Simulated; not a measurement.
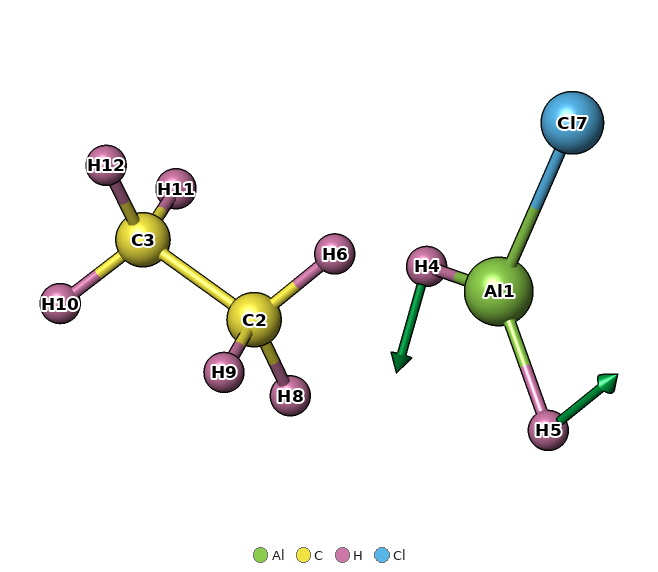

The arrows show one normal mode. Harmonic vibrations computed with RKS PBE0-D4/def2-TZVP at a stationary point of the same level.

Question: Describe the motion.

Answer: Mostly Cl–Al–H bending.

Question: At what wavenumber does it lie?

Answer: 516 cm⁻¹; it is mode 9 of 30 counted from the lowest.

Time and hardware: a run of the PBE0-D4/def2-TZVP vibrational analysis behind this needed 2.5 min of wall time on 4 threads of Arm Neoverse V1. Shared host; development build.
